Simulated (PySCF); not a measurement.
SiH: geometry relaxation

The run: geometry relaxation of SiH, multiplicity 2. Method and program: PBE0/def2-TZVP, UKS, dispersion D4 (PySCF 2.14.0).

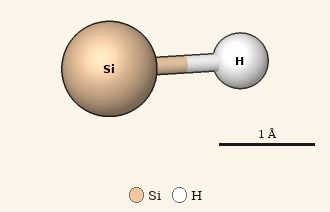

The input geometry (ball-and-stick view, seen at a tilt).

### Key numbers

| quantity | value |
| --- | --- |
| outcome | converged |
| total energy | −289.864484 hartree |
| dispersion energy | −0.000348 hartree |
| basis functions | 43 |
| ⟨S²⟩ | 0.757 |
| dipole moment | 0.14 D |
| hardware | 1 thread of Arm Neoverse V1, 24 GiB of memory available, shared host |
| wall time | 7.5 s |
| peak memory | 0.37 GiB |

### The input (input.py)
```python
from pyscf import gto, dft
from pyscf.geomopt.geometric_solver import kernel as optimise

mol = gto.M(
    atom='Si -0.535559 0.560493 -0.225374; H -0.721925 -0.915937 -0.489131',
    basis='def2-tzvp',
    max_memory=1860,
    spin=1,
    verbose=3,
)

calc0 = dft.UKS(mol, xc='pbe0')
calc0 = calc0.density_fit(auxbasis='def2-universal-jkfit')
calc0.grids.level = 4
calc0.disp = 'd4'
calc0.conv_tol = 1e-09
calc0.max_cycle = 100
converged, mol_eq = optimise(calc0, maxsteps=80)
print('converged:', converged)
print(mol_eq.tostring())

calc0.reset(mol_eq)
mol = mol_eq
calc0.kernel()
e_tot = calc0.e_tot
print('Final energy', e_tot)
```

Launched with:
```bash
OMP_NUM_THREADS=1 python input.py
```

### What the program printed
```
[file] SyntaxWarning: invalid escape sequence '\W'
  S = {(paw_set(r)[0], bool(re.search(r"spin_orbit\W+true|paw_fr", str((r.get("files") or {}).get("input") or "")) or re.search("(?i)spin.orbit\W+(value\W+)?(true|yes)|value\W+spin-orbit", json.dumps(r.get("inputs"), default=str)))) for r in records}

#|     Arguments passed to driver run_optimizer():      |#
customengine              <pyscf.geomopt.geometric_solver.PySCFEngine object>
maxiter                   80
----------------------------------------------------------
Custom engine selected.
Bonds will be generated from interatomic distances less than 1.20 times sum of covalent radii
6 internal coordinates being used (instead of 6 Cartesians)
Internal coordinate system (atoms numbered from 1):
Distance 1-2
Translation-X 1-2
Translation-Y 1-2
Translation-Z 1-2
Rotation-A 1-2
Rotation-B 1-2
Rotation-C 1-2
<class 'geometric.internal.Distance'> : 1
<class 'geometric.internal.TranslationX'> : 1
<class 'geometric.internal.TranslationY'> : 1
<class 'geometric.internal.TranslationZ'> : 1
<class 'geometric.internal.RotationA'> : 1
<class 'geometric.internal.RotationB'> : 1
<class 'geometric.internal.RotationC'> : 1
> ===== Optimization Info: ====
> Job type: Energy minimization
> Maximum number of optimization cycles: 80
> Initial / maximum trust radius (Angstrom): 0.100 / 0.300
> Convergence Criteria:
> Will converge when all 5 criteria are reached:
>  |Delta-E| < 1.00e-06
>  RMS-Grad  < 3.00e-04
>  Max-Grad  < 4.50e-04
>  RMS-Disp  < 1.20e-03
>  Max-Disp  < 1.80e-03
> === End Optimization Info ===

Geometry optimization cycle 1
Cartesian coordinates (Angstrom)
 Atom        New coordinates             dX        dY        dZ
  Si  -0.535559   0.560493  -0.225374    0.000000  0.000000  0.000000
   H  -0.721925  -0.915937  -0.489131    0.000000  0.000000  0.000000

WARN: Mole.unit (angstrom) is changed to Bohr

WARN: HOMO -0.12776373036578 >= LUMO -0.12776373036578

converged SCF energy = -289.864366538048  <S^2> = 0.75746197  2S+1 = 2.0074481
--------------- DFUKS_Scanner gradients ---------------
         x                y                z
0 Si    -0.0007549768    -0.0059813291    -0.0010684282
1 H     0.0007549939     0.0059813446     0.0010685512
----------------------------------------------
cycle 1: E = -289.864366538  dE = -289.864  norm(grad) = 0.00865888
Step    0 : Gradient = 6.123e-03/6.123e-03 (rms/max) Energy = -289.8643665380
Hessian Eigenvalues: 5.00000e-02 5.00000e-02 5.00000e-02 ... 5.00000e-02 5.00000e-02 1.63735e-01

Geometry optimization cycle 2
Cartesian coordinates (Angstrom)
 Atom        New coordinates             dX        dY        dZ
  Si  -0.534340   0.570159  -0.223650    0.001219  0.009666  0.001724
   H  -0.723145  -0.925603  -0.490858   -0.001220 -0.009666 -0.001727
converged SCF energy = -289.864483485628  <S^2> = 0.75744905  2S+1 = 2.0074352
--------------- DFUKS_Scanner gradients ---------------
         x                y                z
0 Si    -0.0000268360    -0.0002127356    -0.0000379037
1 H     0.0000268437     0.0002127718     0.0000380238
----------------------------------------------
cycle 2: E = -289.864483486  dE = -0.000116948  norm(grad) = 0.00030798
Step    1 : Displace = 9.894e-03/9.894e-03 (rms/max) Trust = 1.000e-01 (=) Grad = 2.178e-04/2.178e-04 (rms/max) E (change) = -289.8644834856 (-1.169e-04) Quality = 1.022
Hessian Eigenvalues: 5.00000e-02 5.00000e-02 5.00000e-02 ... 5.00000e-02 5.00000e-02 1.57911e-01

Geometry optimization cycle 3
Cartesian coordinates (Angstrom)
 Atom        New coordinates             dX        dY        dZ
  Si  -0.534295   0.570515  -0.223588    0.000045  0.000356  0.000061
   H  -0.723189  -0.925960  -0.490922   -0.000045 -0.000357 -0.000064
converged SCF energy = -289.864483642325  <S^2> = 0.75744825  2S+1 = 2.0074344
--------------- DFUKS_Scanner gradients ---------------
         x                y                z
0 Si    -0.0000011661    -0.0000093655    -0.0000015746
1 H     0.0000011732     0.0000094017     0.0000016943
----------------------------------------------
cycle 3: E = -289.864483642  dE = -1.56697e-07  norm(grad) = 1.35717e-05
```

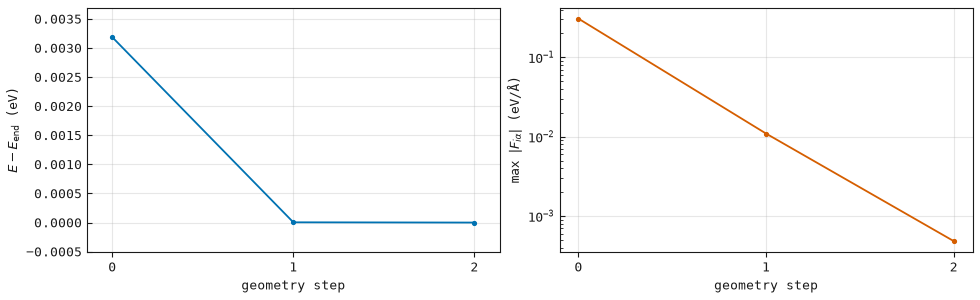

Progress of the relaxation, step by step (steps are counted from 0). The largest moves after the best rigid fit, 0.010 Å, are those of Si1 and H2. By element the largest moves are Si 0.010 Å, H 0.010 Å. Among the contacts that change: Si1–H2 1.511 → 1.532 Å. The energy falls by 0.003 eV in 2 geometry steps. Largest force component: 0.31 eV/Å at the start, 0.00048 eV/Å at the end. (Atoms are counted from 1 in the order of the input.)

```
Step    2 : Displace = 3.649e-04/3.649e-04 (rms/max) Trust = 1.414e-01 (+) Grad = 9.597e-06/9.625e-06 (rms/max) E (change) = -289.8644836423 (-1.567e-07) Quality = 1.043
Hessian Eigenvalues: 5.00000e-02 5.00000e-02 5.00000e-02 ... 5.00000e-02 5.00000e-02 1.57911e-01
Converged! =D

converged: True
Si         -0.53429508        0.57051493       -0.22358832
H          -0.72318945       -0.92596005       -0.49092192

WARN: HOMO -0.127411164143552 >= LUMO -0.127411164143552

converged SCF energy = -289.864483642249  <S^2> = 0.7574482  2S+1 = 2.0074344
Final energy -289.8644836422485
```

### Trajectory as extended XYZ (Å, eV, eV/Å), 3 frames, from step=0 to step=2
```
2
Properties=species:S:1:pos:R:3:forces:R:3 step=0 energy=-7887.61124
Si   -0.5356    0.5605   -0.2254    0.0388   0.3076   0.0549
H    -0.7219   -0.9159   -0.4891   -0.0388  -0.3076  -0.0549
2
Properties=species:S:1:pos:R:3:forces:R:3 step=1 energy=-7887.61442
Si   -0.5343    0.5702   -0.2236    0.0014   0.0109   0.0019
H    -0.7231   -0.9256   -0.4909   -0.0014  -0.0109  -0.0020
2
Properties=species:S:1:pos:R:3:forces:R:3 step=2 energy=-7887.61442
Si   -0.5343    0.5705   -0.2236    0.0001   0.0005   0.0001
H    -0.7232   -0.9260   -0.4909   -0.0001  -0.0005  -0.0001
```
